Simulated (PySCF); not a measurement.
# One shape, several levels: C4H6OS (SMILES C#CCS(C)=O)

Aim: a comparison of 6 runs (HF/STO-3G, HF/3-21G, B2PLYP/6-31G*, B3LYP/6-31G*, wB97M-V/6-31G*, SCS-MP2/6-31G*) of C4H6OS. Input form: a Python script.

The results are computed with PySCF 2.14.0.

1 further run of the same task is left out (set aside as unsound or not needed).

**1. Starting point**

C4H6OS: 12 atoms, total charge 0, spin state singlet. As SMILES, `C#CCS(C)=O`. The shape is that of a PBE0-D4/def2-TZVP optimisation. This is a higher conformer, about 10 kJ/mol above the lowest found by a separate search.

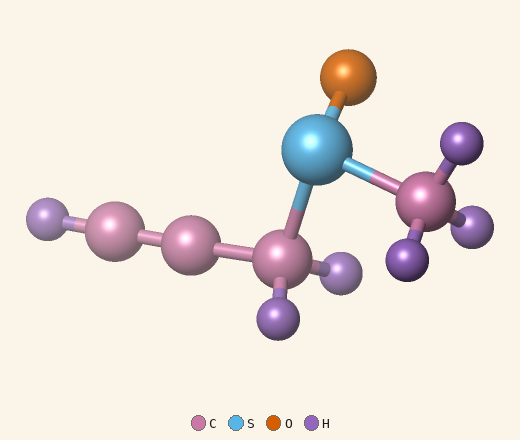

The structure, seen from a chosen angle (carbon pink, sulfur blue, oxygen orange, hydrogen purple).

**2. The energy at HF/STO-3G (run 1)**

File job.py:

```python
from pyscf import gto, scf

mol = gto.Mole()
mol.atom = '''
C        1.313000       2.119900      -1.822000
C        1.026300       1.156100      -1.168500
C        0.645900       0.011200      -0.380100
S       -1.082200       0.186600       0.223600
C       -1.120500      -1.420000       1.035200
O       -1.065500       1.200500       1.295900
H        1.573300       2.977700      -2.395800
H        1.271300      -0.088700       0.512200
H        0.695700      -0.911400      -0.965900
H       -1.050300      -2.217600       0.293500
H       -0.309100      -1.481200       1.762300
H       -2.080100      -1.478400       1.548700
'''
mol.verbose = 4
mol.basis = 'sto-3g'
mol.max_memory = 1860
mol.build()

mf = scf.RHF(mol)
mf.conv_tol = 1e-10
mf.kernel()
if not mf.converged:
    mf = mf.newton().run(mf.mo_coeff, mf.mo_occ)

e_tot = mf.e_tot
print('E(%s) = %.9f' % ('HF', e_tot))
```

On the command line:

```
$ OMP_NUM_THREADS=1 python job.py
```

Output:

```text
PySCF version 2.14.0

[... 70 lines left out ...]
converged SCF energy = -619.864462189964
E(HF) = -619.864462190
```

Run time: 1.1 s. Hardware: 1 thread of Intel Xeon Platinum 8259CL at 2.50GHz (Skylake/Cascade Lake), shared host; peak memory 0.1 GiB.

**3. A single-point energy at HF/3-21G (run 2)**

File job.py:

```python
# C#CCS(C)=O
from pyscf import gto, scf

mol = gto.M(
    atom='''
C      1.313000     2.119900    -1.822000
C      1.026300     1.156100    -1.168500
C      0.645900     0.011200    -0.380100
S     -1.082200     0.186600     0.223600
C     -1.120500    -1.420000     1.035200
O     -1.065500     1.200500     1.295900
H      1.573300     2.977700    -2.395800
H      1.271300    -0.088700     0.512200
H      0.695700    -0.911400    -0.965900
H     -1.050300    -2.217600     0.293500
H     -0.309100    -1.481200     1.762300
H     -2.080100    -1.478400     1.548700
''',
    max_memory=1860,
    verbose=3,
    basis='3-21g',
)

hf = scf.RHF(mol)
hf.conv_tol = 1e-10
hf.kernel()
if not hf.converged:
    hf = hf.newton().run(hf.mo_coeff, hf.mo_occ)

e_tot = hf.e_tot
print('E = %.10f Eh' % e_tot)
```

On the command line:

```
$ OMP_NUM_THREADS=1 python job.py
```

Output:

```text
converged SCF energy = -623.898994207271
E = -623.8989942073 Eh
```

It took 1.3 s on 1 thread of Intel Xeon Platinum 8259CL at 2.50GHz (Skylake/Cascade Lake), shared host; peak memory 0.12 GiB.

Runs 3 to 4 aren't shown in full; the table further down has their settings and results.

**4. A single-point energy at wB97M-V/6-31G(d) (spherical functions) (run 5)**

File mol.xyz:

```xyz
12
C4H6OS
C      1.313000     2.119900    -1.822000
C      1.026300     1.156100    -1.168500
C      0.645900     0.011200    -0.380100
S     -1.082200     0.186600     0.223600
C     -1.120500    -1.420000     1.035200
O     -1.065500     1.200500     1.295900
H      1.573300     2.977700    -2.395800
H      1.271300    -0.088700     0.512200
H      0.695700    -0.911400    -0.965900
H     -1.050300    -2.217600     0.293500
H     -0.309100    -1.481200     1.762300
H     -2.080100    -1.478400     1.548700
```

File calc.py:

```python
from pyscf import gto, dft

molecule = gto.Mole()
molecule.atom = 'mol.xyz'
molecule.verbose = 3
molecule.basis = '6-31g*'
molecule.max_memory = 1860
molecule.charge = 0
molecule.build()

mf = dft.RKS(molecule, xc='wb97m-v')
mf.nlcgrids.level = 1
mf.conv_tol = 1e-10
mf.grids.level = 5
mf.kernel()
if not mf.converged:
    mf = mf.newton().run(mf.mo_coeff, mf.mo_occ)

e_tot = mf.e_tot
print('Final energy', e_tot)
```

On the command line:

```
$ OMP_NUM_THREADS=1 python calc.py
```

Output:

```text
converged SCF energy = -629.176727736472
Final energy -629.1767277364725
```

Wall time 4.6 min (1 thread of Intel Xeon Platinum 8259CL at 2.50GHz (Skylake/Cascade Lake), shared host); peak memory 0.54 GiB.

**5. The energy at SCS-MP2/6-31G(d) (spherical functions) (run 6)**

File calc.py:

```python
from pyscf import gto, mp

mol = gto.Mole()
mol.atom = '''
C        1.313000       2.119900      -1.822000
C        1.026300       1.156100      -1.168500
C        0.645900       0.011200      -0.380100
S       -1.082200       0.186600       0.223600
C       -1.120500      -1.420000       1.035200
O       -1.065500       1.200500       1.295900
H        1.573300       2.977700      -2.395800
H        1.271300      -0.088700       0.512200
H        0.695700      -0.911400      -0.965900
H       -1.050300      -2.217600       0.293500
H       -0.309100      -1.481200       1.762300
H       -2.080100      -1.478400       1.548700
'''
mol.verbose = 4
mol.max_memory = 1860
mol.basis = '6-31g*'
mol.build()

mf = mol.RHF()
mf.conv_tol = 1e-10
mf.kernel()
if not mf.converged:
    mf = mf.newton().run(mf.mo_coeff, mf.mo_occ)

pt = mp.MP2(mf, frozen=10).run()
e_tot = mf.e_tot + 1.2 * pt.e_corr_os + pt.e_corr_ss / 3
print('E(%s) = %.9f' % ('SCS-MP2', e_tot))
```

On the command line:

```
$ OMP_NUM_THREADS=1 python calc.py
```

Output:

```text
PySCF version 2.14.0

[... 72 lines left out ...]
converged SCF energy = -627.197414695486
[... 1 line left out ...]
******** <class 'pyscf.mp.mp2.RMP2'> ********
nocc = 17, nmo = 90
frozen orbitals 10
E(RMP2) = -628.008648965144  E_corr = -0.811234269657593
E(SCS-RMP2) = -627.989888368019  E_corr = -0.792473672532613
E_corr(same-spin) = -0.208854751219036
E_corr(oppo-spin) = -0.602379518438557
E(SCS-MP2) = -627.989888368
```

It took 4.5 s on 1 thread of Intel Xeon Platinum 8259CL at 2.50GHz (Skylake/Cascade Lake), shared host; peak memory 0.27 GiB.

**6. The series**

| run | level | frozen core orbitals | integration grid | energy (Eh) | dipole moment (D) of the reference | HOMO energy (eV) | LUMO energy (eV) | wall time |
| --- | --- | --- | --- | --- | --- | --- | --- | --- |
| 1 | HF/STO-3G | – | – | -619.864462 | 3.54 | -5.73 | 8.92 | 1.1 s |
| 2 | HF/3-21G | – | – | -623.898994 | 4.40 | -9.49 | 4.51 | 1.3 s |
| 3 | B2PLYP/6-31G* (spherical functions) | 10 | 5 | -628.900355 | 3.92 | -7.72 | 2.09 | 37 s |
| 4 | B3LYP/6-31G* (spherical functions) | – | 5 | -629.310521 | 3.64 | -6.22 | 0.41 | 37 s |
| 5 | wB97M-V/6-31G* (spherical functions) | – | 5 | -629.176728 | 3.71 | -8.73 | 2.76 | 4.6 min |
| 6 | SCS-MP2/6-31G* (spherical functions) | 10 | – | -627.989888 | 4.25 | -9.84 | 4.54 | 4.5 s |

**7. What came out**

| quantity | value |
| --- | --- |
| run 6: total energy | -627.98989 Eh |
| run 6: dipole moment (Hartree–Fock density) | 4.25 D |
| run 6: HOMO energy (Hartree–Fock orbitals) | -9.84 eV |
| run 6: LUMO energy (Hartree–Fock orbitals) | 4.54 eV |
| run 6: HOMO–LUMO gap (Hartree–Fock orbitals) | 14.38 eV |
| run 6: correlation energy (10 core orbitals frozen) | -792.5 mEh |

**Reading.** Over runs 1, 2, 3, 4, 5 the dipole moment (its size) runs from 3.54 D (HF/STO-3G) to 4.40 D (HF/3-21G). Over runs 1, 2, 3, 4, 5 the HOMO–LUMO gap runs from 6.64 eV (B3LYP/6-31G*) to 14.65 eV (HF/STO-3G). The two ends differ in method and basis. Totals of different functionals can't be ranked against each other. In run 1 the basis is minimal, so the values are rough. All runs together took 5.9 min, the longest 4.6 min.
